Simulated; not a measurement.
Redistribution: C2H8Si2 + CH8O3Si2 → C2H8OSi2 + CH8O2Si2

Species: C2H8Si2 `C=C[SiH2][SiH3]`, singlet; CH8O3Si2 `C[SiH](O)O[SiH2]O`, singlet; C2H8OSi2 `C=C[SiH2][SiH2]O`, singlet; CH8O2Si2 `C[SiH](O)O[SiH3]`, singlet. The partners trade H for OH; both sit on Si, so the bond types are kept.

Shapes, held fixed at every level: PBE0-D4/def2-TZVP. Flexible molecules stand in one conformer, not always the lowest. Programs: an electronic-structure code. Electronic energies: no zero-point or thermal term.

| level | kind | ΔE (kJ/mol) | less CCSD(T)/CBS estimate |
| --- | --- | --- | --- |
| HF/def2-TZVPP | Hartree–Fock | +34.2 | -5.1 |
| PBE-D4/def2-TZVPP | GGA | +39.2 | -0.1 |
| B3LYP-D4/def2-TZVPP | global hybrid | +37.4 | -1.9 |
| wB97M-V/def2-TZVPP | range-separated hybrid | +41.1 | +1.8 |
| MP2/def2-TZVPP | perturbation theory | +40.0 | +0.7 |
| CCSD(T)/def2-TZVPP | coupled cluster or CI | +40.9 | +1.6 |
| CCSD/def2-TZVPP | coupled cluster or CI | +39.9 | +0.6 |
| CCSD(T)/CBS estimate | coupled cluster or CI | +39.3 | 0.0 |

The highest level, CCSD(T)/CBS estimate, gives ΔE = +39.3 kJ/mol; the levels span +34.2 to +41.1. The column of differences is taken from that level and isn't an error. No measured value is set beside it here. The CBS estimate extrapolates MP2 from def2-TZVPP and def2-QZVPP and adds CCSD(T) − MP2 in the triple-zeta set, cores frozen.

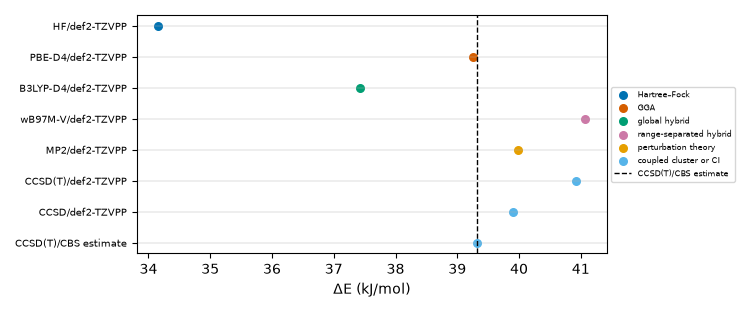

The values of the table, level by level.

Time and hardware: 18 of the runs behind this (inputs of 12 to 14 atoms) took 1.9 s to 3.3 min of wall time each (median 6.8 s), on 2 to 4 threads of AMD EPYC 7R13 or Intel Xeon at 2.6 GHz (where recorded), plus one NVIDIA H100 GPU for 8 of the runs. Some hosts and some GPUs were shared, so the times are rough. The program was a development build.
